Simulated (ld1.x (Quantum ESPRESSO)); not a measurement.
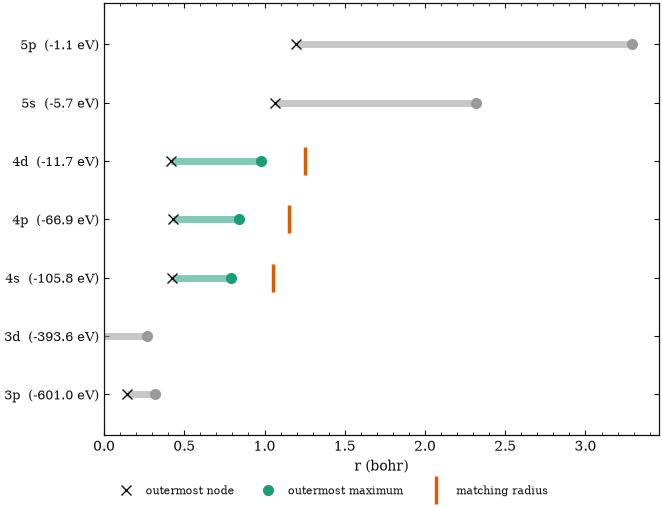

**Figure 1.** Outer shells of the all-electron reference atom: each bar runs from the outermost node (or the nucleus) to the outermost maximum of u(r); the tick is the radius chosen for the pseudo-wave. Shells without a tick have no pseudo-wave of their own. Levels, nodes and maxima are from ld1.x, scalar-relativistic.

- Radii against the shells: 4s: 1.05 bohr, outside the maximum; 4p: 1.15 bohr, outside the maximum; 4d: 1.25 bohr, outside the maximum.

## Pseudopotential generation: Cd (part 1 of 2)

Cadmium (Cd, Z = 48), core [Ar] 3d10, reference valence 4s2 4p6 4d10 5s2 5p0, valence charge 20. Computed at this level: TM potential, PBEsol, scalar-relativistic, made with ld1.x (Quantum ESPRESSO) 7.5.

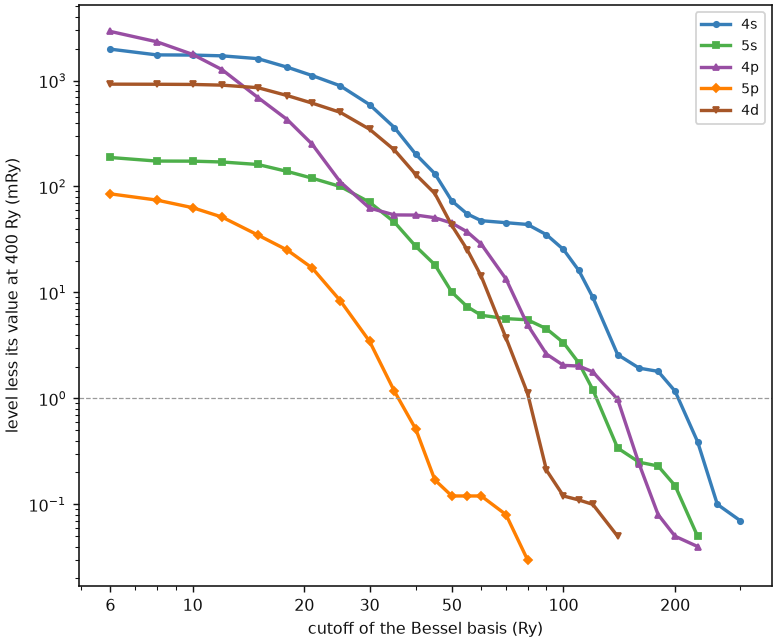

**Figure 2.** The pseudo-atom Hamiltonian at the reference potential is diagonalised in spherical Bessel functions (20 bohr box) up to the cutoff. Curves: distance of each valence level from its value at 400 Ry.

- Hardest occupied shell: 4s: its level needs 230 Ry to come within 1 mRy, against 140 Ry for 5s.
- Cutoffs for 10 and 1 mRy in the occupation-weighted sum of levels: 160 Ry and 260 Ry, on the ladder of cutoffs that was run.
- Cutoffs from which each level stays within 1 mRy: 4s: 230 Ry; 5s: 140 Ry; 4p: 140 Ry; 5p: 40 Ry; 4d: 90 Ry. The potential isn't sound: the pseudo-atom misses its own reference levels by up to 0.30 eV.

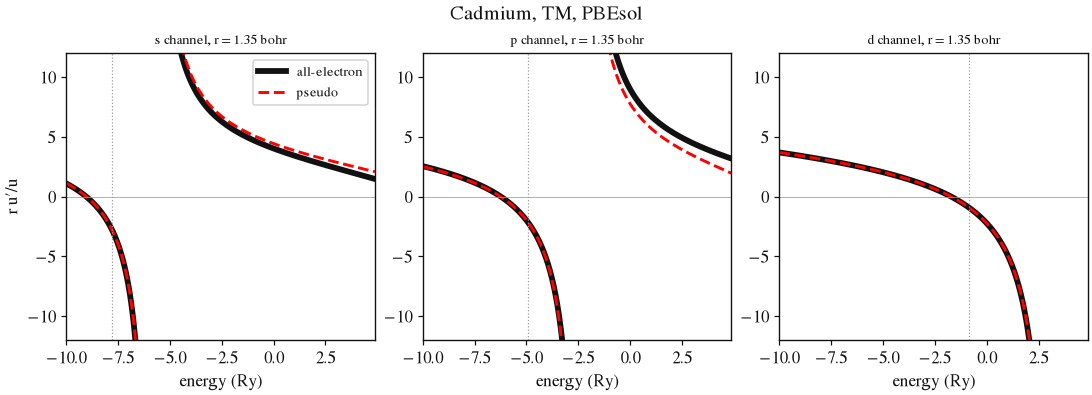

**Figure 3.** Logarithmic derivatives r u′/u at the test radius against energy, all-electron atom (solid) and pseudo-atom (dashed). Here u = r R(r). The dotted line marks the reference energy of the channel.

- Ghost states: the plot shows none: pseudo and all-electron curves have the same branches in all channels drawn. The separate test gives: no ghost state below the valence levels in the s, p, d, f channels.
- Zeros of the logarithmic derivative: s: all-electron -9.0 Ry, pseudo -9.0 Ry; p: all-electron -6.2 Ry, pseudo -6.3 Ry; d: all-electron -1.7 Ry, pseudo -1.7 Ry.
- Poles, where the radial function vanishes at the test radius: s: all-electron at -5.9 Ry, pseudo at -5.8 Ry; p: all-electron at -2.3 Ry, pseudo at -2.4 Ry; d: all-electron at 3.2 Ry, pseudo at 3.3 Ry.

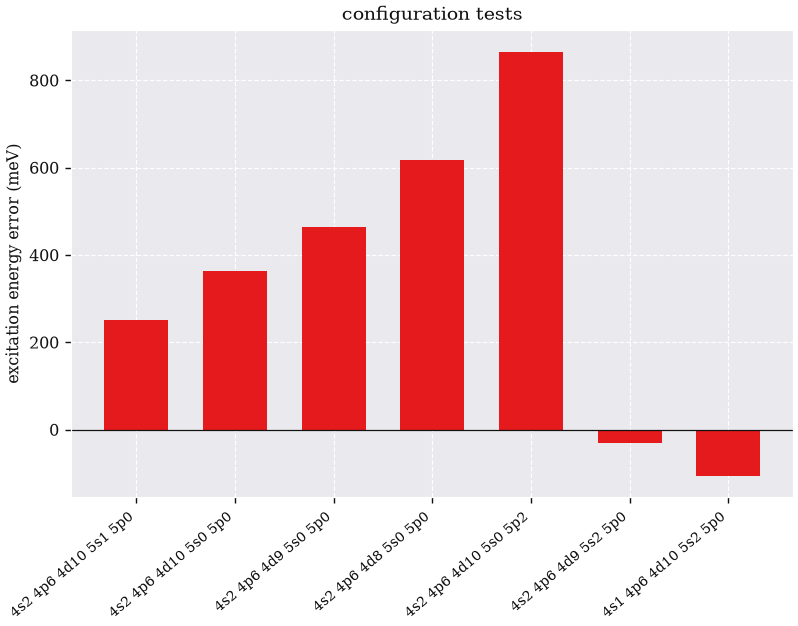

**Figure 4.** Errors, all-electron minus pseudo, of the energies of valence configurations relative to the unpolarised reference 4s2 4p6 4d10 5s2 5p0.

- Worst configuration: 4s2 4p6 4d10 5s0 5p2 (neutral): the error is +866 meV on an all-electron energy of +9.77 eV relative to the reference, or 8.9 %. Note that the pseudo-atom misses its own reference levels by up to 0.30 eV.
- Errors in meV: 4s2 4p6 4d10 5s1 5p0: +253; 4s2 4p6 4d10 5s0 5p0: +363; 4s2 4p6 4d9 5s0 5p0: +464; 4s2 4p6 4d8 5s0 5p0: +618; 4s2 4p6 4d10 5s0 5p2: +866; 4s2 4p6 4d9 5s2 5p0: -29; 4s1 4p6 4d10 5s2 5p0: -106.
- Configurations within 10 meV and within 50 meV: 0 and 1 of 7.

Input and output of the run follow.

## The input
```
 &input
   title='Cd', zed=48., rel=1, dft='PBESOL', iswitch=3,
   config='[Kr] 4d10 5s2 5p0',
   nld=3, rlderiv=1.35, eminld=-10.0, emaxld=5.0, deld=0.04
 /
 &inputp
   pseudotype=2, tm=.true., lloc=-2, rcloc=1.20,
   nlcc=.true.,
   file_pseudopw='Cd.UPF', file_wfcaegen='ae.wfc', file_wfcncgen='nc.wfc', file_beta='beta', file_chi='chi'
 /
3
4S  1  0   2.00   0.00  1.05  1.05  0.0
4P  2  1   6.00   0.00  1.15  1.15  0.0
4D  3  2  10.00   0.00  1.25  1.25  0.0
 &test
   configts(1)='4s2 4p6 4d10 5s2 5p0'
 /
```

## Input of the test run
```
 &input
   title='Cd', zed=48., rel=1, dft='PBESOL', iswitch=2,
   config='[Kr] 4d10 5s2 5p0'
 /
 &test
   file_pseudo='Cd.UPF', nconf=8,
   configts(1)='4s2 4p6 4d10 5s2 5p0',
   configts(2)='4s2 4p6 4d10 5s1 5p0',
   configts(3)='4s2 4p6 4d10 5s0 5p0',
   configts(4)='4s2 4p6 4d9 5s0 5p0',
   configts(5)='4s2 4p6 4d8 5s0 5p0',
   configts(6)='4s2 4p6 4d10 5s0 5p2',
   configts(7)='4s2 4p6 4d9 5s2 5p0',
   configts(8)='4s1 4p6 4d10 5s2 5p0'
 /
```

Launched with:
```bash
ld1.x < Cd.in > Cd.out
```

## The program's output
```
     Program LD1 v.7.5
     --------------------------- All-electron run ----------------------------

     Cd
     scalar relativistic calculation

     atomic number is 48.00
     dft =PBESOL   lsd =0 sic =0 latt =0  beta=0.20 tr2=1.0E-14
     Exchange-correlation= PBESOL
                           (   1   4  10   8   0   0   0)
     mesh =1239 r(mesh) =  99.86297 a.u. xmin = -7.00 dx = 0.01250
     1 Ry =  13.60569312 eV, c = 137.03599908

     n l     nl                  e(Ry)          e(Ha)          e(eV)
     1 0     1S 1( 2.00)     -1948.5419      -974.2710    -26511.2638
     2 0     2S 1( 2.00)      -289.3024      -144.6512     -3936.1598
     2 1     2P 1( 6.00)      -259.6343      -129.8172     -3532.5047
     3 0     3S 1( 2.00)       -53.9019       -26.9510      -733.3728
     3 1     3P 1( 6.00)       -44.1715       -22.0857      -600.9833
     4 0     4S 1( 2.00)        -7.7767        -3.8884      -105.8080
     4 1     4P 1( 6.00)        -4.9165        -2.4583       -66.8930
     3 2     3D 1(10.00)       -28.9323       -14.4661      -393.6440
     4 2     4D 1(10.00)        -0.8621        -0.4310       -11.7294
     5 0     5S 1( 2.00)        -0.4189        -0.2095        -5.6996
     5 1     5P 1( 0.00)        -0.0840        -0.0420        -1.1428

     final scf error:  6.7E-15 reached in  29 iterations

     Etot =  -11184.104612 Ry,   -5592.052306 Ha, -152167.495206 eV

     Ekin =   11637.178149 Ry,    5818.589075 Ha,  158331.874715 eV
     Encl =  -27047.275455 Ry,  -13523.637727 Ha, -367996.929648 eV
     Eh   =    4529.329114 Ry,    2264.664557 Ha,   61624.661972 eV
     Exc  =    -303.336420 Ry,    -151.668210 Ha,   -4127.102245 eV

     normalization and overlap integrals

     s(1S/1S) =  1.000000  <r> =   0.0304  <r2> =    0.0013  r(max) =   0.0196
     s(2S/2S) =  1.000000  <r> =   0.1317  <r2> =    0.0204  r(max) =   0.1112
     s(2P/2P) =  1.000000  <r> =   0.1149  <r2> =    0.0161  r(max) =   0.0888
     s(3S/3S) =  1.000000  <r> =   0.3586  <r2> =    0.1470  r(max) =   0.3259
     s(3P/3P) =  1.000000  <r> =   0.3573  <r2> =    0.1482  r(max) =   0.3178
     s(4S/4S) =  1.000000  <r> =   0.8789  <r2> =    0.8756  r(max) =   0.7916
     s(4P/4P) =  1.000000  <r> =   0.9602  <r2> =    1.0571  r(max) =   0.8427
     s(3D/3D) =  1.000000  <r> =   0.3348  <r2> =    0.1334  r(max) =   0.2668
     s(4D/4D) =  1.000000  <r> =   1.2908  <r2> =    2.0377  r(max) =   0.9790
     s(5S/5S) =  1.000000  <r> =   2.8796  <r2> =    9.6109  r(max) =   2.3194
     s(5P/5P) =  1.000000  <r> =   4.5063  <r2> =   24.6582  r(max) =   3.2914

     ------------------------ End of All-electron run ------------------------

     --------------------- Generating NC pseudopotential ---------------------

      Generating local potential from pseudized AE potential:
      Matching radius rcloc =   1.2000
      Enforcing V''(0)=0 (lloc=-2)

      Local pseudo, rcloc= 1.196 Estimated cut-off energy=    22.39 Ry

      Computing core charge for nlcc:

       r > 0.57 : true rho core
       r < 0.57 : rho core = a sin(br)/r    a=  48.90  b=   4.72

      Integrated core pseudo-charge :   9.51

      Wfc   4S  rcut= 1.055  Using Troullier-Martins method

      Wfc   4P  rcut= 1.137  Using Troullier-Martins method

      Wfc   4D  rcut= 1.257  Using Troullier-Martins method

     ------------------- End of pseudopotential generation -------------------

     --------------------------- All-electron run ----------------------------

     Cd
     scalar relativistic calculation

     atomic number is 48.00
     dft =PBESOL   lsd =0 sic =0 latt =0  beta=0.20 tr2=1.0E-14
     Exchange-correlation= PBESOL
                           (   1   4  10   8   0   0   0)
     mesh =1239 r(mesh) =  99.86297 a.u. xmin = -7.00 dx = 0.01250
     1 Ry =  13.60569312 eV, c = 137.03599908

     n l     nl                  e(Ry)          e(Ha)          e(eV)
     1 0     1S 1( 2.00)     -1948.5419      -974.2710    -26511.2638
     2 0     2S 1( 2.00)      -289.3024      -144.6512     -3936.1598
     2 1     2P 1( 6.00)      -259.6343      -129.8172     -3532.5047
     3 0     3S 1( 2.00)       -53.9019       -26.9510      -733.3728
     3 1     3P 1( 6.00)       -44.1715       -22.0857      -600.9833
     4 0     4S 1( 2.00)        -7.7767        -3.8884      -105.8080
     4 1     4P 1( 6.00)        -4.9165        -2.4583       -66.8930
     3 2     3D 1(10.00)       -28.9323       -14.4661      -393.6440
     4 2     4D 1(10.00)        -0.8621        -0.4310       -11.7294
     5 0     5S 1( 2.00)        -0.4189        -0.2095        -5.6996
     5 1     5P 1( 0.00)        -0.0840        -0.0420        -1.1428

     final scf error:  6.7E-15 reached in  29 iterations

     Etot =  -11184.104612 Ry,   -5592.052306 Ha, -152167.495206 eV

     Ekin =   11637.178149 Ry,    5818.589075 Ha,  158331.874715 eV
     Encl =  -27047.275455 Ry,  -13523.637727 Ha, -367996.929648 eV
     Eh   =    4529.329114 Ry,    2264.664557 Ha,   61624.661972 eV
     Exc  =    -303.336420 Ry,    -151.668210 Ha,   -4127.102245 eV

     normalization and overlap integrals

     s(1S/1S) =  1.000000  <r> =   0.0304  <r2> =    0.0013  r(max) =   0.0196
     s(2S/2S) =  1.000000  <r> =   0.1317  <r2> =    0.0204  r(max) =   0.1112
     s(2P/2P) =  1.000000  <r> =   0.1149  <r2> =    0.0161  r(max) =   0.0888
     s(3S/3S) =  1.000000  <r> =   0.3586  <r2> =    0.1470  r(max) =   0.3259
     s(3P/3P) =  1.000000  <r> =   0.3573  <r2> =    0.1482  r(max) =   0.3178
     s(4S/4S) =  1.000000  <r> =   0.8789  <r2> =    0.8756  r(max) =   0.7916
     s(4P/4P) =  1.000000  <r> =   0.9602  <r2> =    1.0571  r(max) =   0.8427
     s(3D/3D) =  1.000000  <r> =   0.3348  <r2> =    0.1334  r(max) =   0.2668
     s(4D/4D) =  1.000000  <r> =   1.2908  <r2> =    2.0377  r(max) =   0.9790
     s(5S/5S) =  1.000000  <r> =   2.8796  <r2> =    9.6109  r(max) =   2.3194
     s(5P/5P) =  1.000000  <r> =   4.5063  <r2> =   24.6582  r(max) =   3.2914

     ------------------------ End of All-electron run ------------------------

     Computing logarithmic derivative in   1.34658
     Computing logarithmic derivative in   1.34658
     Computing the partial wave expansion
     R is outside the sphere for l=    0 j= 0.00
     R is outside the sphere for l=    1 j= 0.00
     R is outside the sphere for l=    2 j= 0.00

     ---------------------- Testing the pseudopotential ----------------------

     Cd
     scalar relativistic calculation

     atomic number is 48.00   valence charge is 20.00
     dft =PBESOL   lsd =0 sic =0 latt =0  beta=0.20 tr2=1.0E-14
     mesh =1239 r(mesh) =  99.86297 xmin = -7.00 dx = 0.01250

     n l     nl             e AE (Ry)        e PS (Ry)    De AE-PS (Ry)
     1 0     4S   1( 2.00)       -7.77674       -7.77683        0.00009
     2 1     4P   1( 6.00)       -4.91654       -4.91661        0.00007
     3 2     4D   1(10.00)       -0.86209       -0.86210        0.00001
     2 0     5S   1( 2.00)       -0.41891       -0.39706       -0.02185  !
     3 1     5P   1( 0.00)       -0.08400       -0.09060        0.00660  !

     eps = 5.8E-15  iter = 15

     Etot =  -11184.104612 Ry,   -5592.052306 Ha, -152167.495206 eV
     Etotps =  -358.661967 Ry,    -179.330984 Ha,   -4879.844664 eV

     Ekin =     122.403055 Ry,      61.201527 Ha,    1665.378402 eV
     Encl =    -698.072128 Ry,    -349.036064 Ha,   -9497.755157 eV
     Ehrt =     288.360828 Ry,     144.180414 Ha,    3923.348935 eV
     Ecxc =     -58.295839 Ry,     -29.147920 Ha,    -793.155301 eV
     (Ecc =     -23.950473 Ry,     -11.975236 Ha,    -325.862780 eV)
     Epseu=     -13.057883 Ry,      -6.528941 Ha,    -177.661543 eV

     ---------------------- End of pseudopotential test ----------------------
```

## Output of the test run (extracts)
```
     ---------------------- Testing the pseudopotential ----------------------

     Cd
     scalar relativistic calculation

     atomic number is 48.00   valence charge is 20.00
     dft =PBESOL   lsd =0 sic =0 latt =0  beta=0.20 tr2=1.0E-14
     mesh =1239 r(mesh) =  99.86297 xmin = -7.00 dx = 0.01250

     n l     nl             e AE (Ry)        e PS (Ry)    De AE-PS (Ry)
     1 0     4S   1( 2.00)       -7.77674       -7.77683        0.00009
     2 1     4P   1( 6.00)       -4.91654       -4.91661        0.00007
     3 2     4D   1(10.00)       -0.86209       -0.86210        0.00001
     2 0     5S   1( 2.00)       -0.41891       -0.39706       -0.02185  !
     3 1     5P   1( 0.00)       -0.08400       -0.09060        0.00660  !

     eps = 7.2E-15  iter = 15

     Etot =  -11184.104612 Ry,   -5592.052306 Ha, -152167.495206 eV
     Etotps =  -358.661967 Ry,    -179.330984 Ha,   -4879.844659 eV

     Ekin =     122.403055 Ry,      61.201528 Ha,    1665.378407 eV
     Encl =    -698.072128 Ry,    -349.036064 Ha,   -9497.755155 eV
     Ehrt =     288.360828 Ry,     144.180414 Ha,    3923.348933 eV
     Ecxc =     -58.295839 Ry,     -29.147920 Ha,    -793.155301 eV
     (Ecc =     -23.950473 Ry,     -11.975236 Ha,    -325.862780 eV)
     Epseu=     -13.057883 Ry,      -6.528941 Ha,    -177.661543 eV

     ---------------------- End of pseudopotential test ----------------------

     ---------------------- Testing the pseudopotential ----------------------

     Cd
     scalar relativistic calculation

     atomic number is 48.00   valence charge is 20.00
     dft =PBESOL   lsd =0 sic =0 latt =0  beta=0.20 tr2=1.0E-14
     mesh =1239 r(mesh) =  99.86297 xmin = -7.00 dx = 0.01250

     n l     nl             e AE (Ry)        e PS (Ry)    De AE-PS (Ry)
     1 0     4S   1( 2.00)       -8.42722       -8.42382       -0.00340
     2 1     4P   1( 6.00)       -5.56824       -5.56454       -0.00371
     3 2     4D   1(10.00)       -1.50830       -1.50545       -0.00285
     2 0     5S   1( 1.00)       -0.96115       -0.94685       -0.01430  !
     3 1     5P   1( 0.00)       -0.53706       -0.56802        0.03096  !

     eps = 2.2E-15  iter = 12

     Etot =  -11183.420454 Ry,   -5591.710227 Ha, -152158.186757 eV
     Etotps =  -357.996371 Ry,    -178.998185 Ha,   -4870.788761 eV
     dEtot_ae =       0.684158 Ry
     dEtot_ps =       0.665596 Ry,   Delta E=       0.018562 Ry

     Ekin =     122.469119 Ry,      61.234559 Ha,    1666.277247 eV
     Encl =    -685.295641 Ry,    -342.647821 Ha,   -9323.922196 eV
     Ehrt =     275.836955 Ry,     137.918478 Ha,    3752.952966 eV
     Ecxc =     -57.790651 Ry,     -28.895325 Ha,    -786.281861 eV
     (Ecc =     -23.950473 Ry,     -11.975236 Ha,    -325.862780 eV)
     Epseu=     -13.216153 Ry,      -6.608076 Ha,    -179.814917 eV

     ---------------------- End of pseudopotential test ----------------------

     ---------------------- Testing the pseudopotential ----------------------

     Cd
     scalar relativistic calculation

     atomic number is 48.00   valence charge is 20.00
     dft =PBESOL   lsd =0 sic =0 latt =0  beta=0.20 tr2=1.0E-14
     mesh =1239 r(mesh) =  99.86297 xmin = -7.00 dx = 0.01250

     n l     nl             e AE (Ry)        e PS (Ry)    De AE-PS (Ry)
     1 0     4S   1( 2.00)       -9.16611       -9.15716       -0.00894  !
     2 1     4P   1( 6.00)       -6.30797       -6.29857       -0.00941  !
     3 2     4D   1(10.00)       -2.23716       -2.23100       -0.00615  !
     2 0     5S   1( 0.00)       -1.56003       -1.55814       -0.00189
     3 1     5P   1( 0.00)       -1.06064       -1.12438        0.06374  !

     eps = 3.5E-15  iter =  9

     Etot =  -11182.163933 Ry,   -5591.081966 Ha, -152141.090921 eV
     Etotps =  -356.747938 Ry,    -178.373969 Ha,   -4853.802969 eV
     dEtot_ae =       1.940679 Ry
     dEtot_ps =       1.914029 Ry,   Delta E=       0.026650 Ry

     Ekin =     122.425704 Ry,      61.212852 Ha,    1665.686561 eV
     Encl =    -670.814719 Ry,    -335.407359 Ha,   -9126.899208 eV
     Ehrt =     262.318026 Ry,     131.159013 Ha,    3569.018569 eV
     Ecxc =     -57.228453 Ry,     -28.614227 Ha,    -778.632770 eV
     (Ecc =     -23.950473 Ry,     -11.975236 Ha,    -325.862780 eV)
     Epseu=     -13.448497 Ry,      -6.724248 Ha,    -182.976121 eV

     ---------------------- End of pseudopotential test ----------------------

     ---------------------- Testing the pseudopotential ----------------------

     Cd
     scalar relativistic calculation

     atomic number is 48.00   valence charge is 20.00
     dft =PBESOL   lsd =0 sic =0 latt =0  beta=0.20 tr2=1.0E-14
     mesh =1239 r(mesh) =  99.86297 xmin = -7.00 dx = 0.01250

     n l     nl             e AE (Ry)        e PS (Ry)    De AE-PS (Ry)
     1 0     4S   1( 2.00)      -10.38619      -10.37170       -0.01448  !
     2 1     4P   1( 6.00)       -7.51040       -7.49614       -0.01426  !
     3 2     4D   1( 9.00)       -3.36669       -3.35704       -0.00965  !
     2 0     5S   1( 0.00)       -2.36223       -2.35286       -0.00936  !
     3 1     5P   1( 0.00)       -1.76486       -1.85257        0.08772  !

     eps = 1.0E-15  iter =  9

     Etot =  -11179.371135 Ry,   -5589.685567 Ha, -152103.092966 eV
     Etotps =  -353.962569 Ry,    -176.981285 Ha,   -4815.906093 eV
     dEtot_ae =       4.733477 Ry
     dEtot_ps =       4.699398 Ry,   Delta E=       0.034079 Ry

     Ekin =     119.454115 Ry,      59.727057 Ha,    1625.256029 eV
     Encl =    -646.011168 Ry,    -323.005584 Ha,   -8789.429699 eV
     Ehrt =     241.662778 Ry,     120.831389 Ha,    3287.989595 eV
     Ecxc =     -55.972439 Ry,     -27.986219 Ha,    -761.543825 eV
     (Ecc =     -23.950473 Ry,     -11.975236 Ha,    -325.862780 eV)
     Epseu=     -13.095856 Ry,      -6.547928 Ha,    -178.178193 eV

     ---------------------- End of pseudopotential test ----------------------
```

(Continued in part 2.) Outcome of the run: generated; the pseudo-atom misses its reference levels by up to 0.30 eV (5s, which has no pseudo-wave of its own).

The calculation behind this took 1.6 s (wall time) on one thread (processor not recorded).
